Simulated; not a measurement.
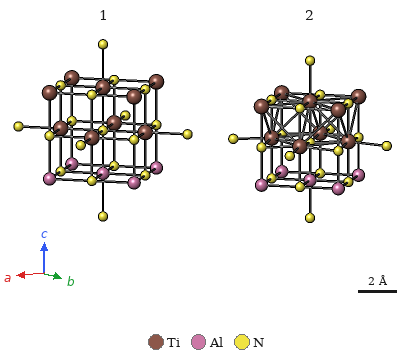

Two geometries of solid Ti3AlN4 (a generated structure, set up in P4/mmm) (coarse preliminary run), drawn at one scale. One is the start of a relaxation, the other its converged end. A ball-and-stick model of the atoms within 5.0 Å of the atom that moves most (axes of the cell of the calculation), seen from a free direction.

Level of theory: DFT PBE, scalar-relativistic, plane waves, PAW. Set-up: plane-wave cutoff 420 eV; k-point mesh 6 × 6 × 2; occupations gaussian; smearing width 0.1 eV; collinear spin; cell and atoms relaxed; force threshold 0.04 eV/Å; at most 70 steps.

> Which of the two is the end point?

Structure 2 is the relaxed one. After 5 accepted moves (7 points after the start) the energy has fallen by 534 meV per atom. Largest force component: 1 eV/Å at the start, 0.0031 eV/Å at the end. Pressure: −40.91 GPa at the start and −0.01 GPa at the end. At 2 points the geometry stayed and the basis and grid were re-selected for the new cell (energy shift of 2.8 meV per atom at most each time). The largest moves relative to the cell, 0.083 Å, are those of N atoms. By element the largest moves are N 0.083 Å, Ti 0.063 Å. Al stays in place. Cell: a = b 3.277 → 2.974 Å (−9.3 %), c 9.269 → 8.467 Å (−8.7 %). Volume −24.8 %. Some distances before and after: Ti–Ti 3.277 → 2.939 Å, Ti–Ti 3.277 → 2.974 Å, Al–N 2.317 → 2.033 Å, N–Ti 2.317 → 2.053 Å. Among the angles between lasting bonds that change: Ti–N–Ti 180.0° → 172.0°, N–Ti–N 180.0° → 172.0°, Ti–N–Al 90.0° → 94.0°. The space group stays P4/mmm (No. 123). The program noted that the starting moments weren't kept.

The PBE cell relaxation behind this (8 atoms in its input) needed 4.1 min on one thread of Intel Xeon at 2.5 GHz (Skylake/Cascade Lake), with a peak memory of 0.48 GiB. The command was `dft run input.yaml --threads 1 --pin off --max-ram 2560MiB --backend cpu --events-out ev --progress --plain --runs-dir out`. The host was shared, and the program was a development build.
